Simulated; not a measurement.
# Single-point calculation of C₂H₅Si (charge +1)

C₂H₅Si, charge +1, computed with PBE0/def2-TZVP, RKS, dispersion D4.

The geometry was optimised with PBE0/def2-SVP.

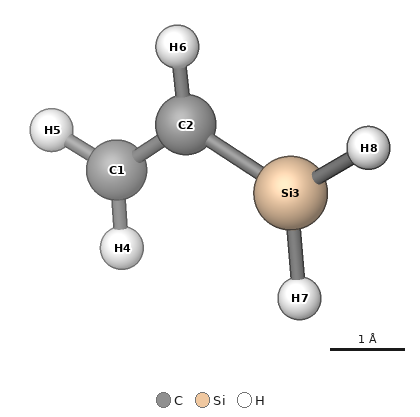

*The structure (ball-and-stick view, seen at an oblique angle; atoms are numbered from 1 in the order of the input).*

Bond lengths as drawn: C–C 1.36 Å, C–H 1.10 Å, C–Si 1.79 Å and H–Si 1.48 Å.

## The input
```yaml
crystal:
  periodic: [false, false, false]
  atoms:
    - {symbol: C, position_ang: [-0.378758, 0.945923, -0.873869]}
    - {symbol: C, position_ang: [-0.447225, 0.314793, 0.326130]}
    - {symbol: Si, position_ang: [0.623549, -1.085123, 0.647472]}
    - {symbol: H, position_ang: [0.310510, 0.637299, -1.669238]}
    - {symbol: H, position_ang: [-1.021530, 1.805168, -1.100283]}
    - {symbol: H, position_ang: [-1.153234, 0.660403, 1.090793]}
    - {symbol: H, position_ang: [1.562747, -1.521392, -0.409807]}
    - {symbol: H, position_ang: [0.596042, -1.814271, 1.933001]}
basis:
  gaussian: {orbitals: def2-TZVP}
total_charge: 1
hamiltonian: {xc: pbe0, dispersion: d4}
```

Machine: 1 thread of Intel Xeon @ 2.50GHz (Skylake/Cascade Lake), 32 GiB of memory available, shared host.

Run as:
```bash
dft run input.yaml --threads 1 --pin off --max-ram 3480MiB --events-out events.jsonl --progress --plain --runs-dir runs
```

## Log
```
Functional definition: PBE0
  name "PBE0"
  parameter a = 0.25
  parameter kappa = 0.804
  parameter beta = 0.06672455060314922
  exchange = (1 - a)*pbe_x(kappa = kappa, mu = beta*pi^2/3) + a*exact_x
  correlation = pbe_c(beta = beta)
848 factors; their error is unknown
mean field evaluation 1: about -10007.7384 eV, gradient 6.6e1 eV
mean field evaluation 2: about -9980.3317 eV, gradient 1.0e2 eV
mean field evaluation 4: about -10018.4189 eV, gradient 1.1e1 eV
mean field evaluation 8: about -10018.7219 eV, gradient 3.5e-1 eV
mean field -10018.72204327 eV, -368.1812441563 hartree, gradient 5.5e-5 eV, S^2 0.000000; 0 other end points of the search recorded, 0 dependent functions left out
reference -10018.72207342 eV, -368.1812452643 hartree; 15, 15 occupied and 114, 114 virtual orbitals, 848 factors
Total energy: -10018.81680302 eV, -368.1847265130 hartree
```

## Key numbers

| quantity | value |
| --- | --- |
| outcome | converged |
| total energy | −368.184727 hartree |
| SCF energy | −368.181245 hartree |
| dispersion energy | −0.003481 hartree |
| basis functions | 129 |
| SCF solution under orbital rotations | stable |
| wall time | 2.5 s |
| peak memory | 0.21 GiB |
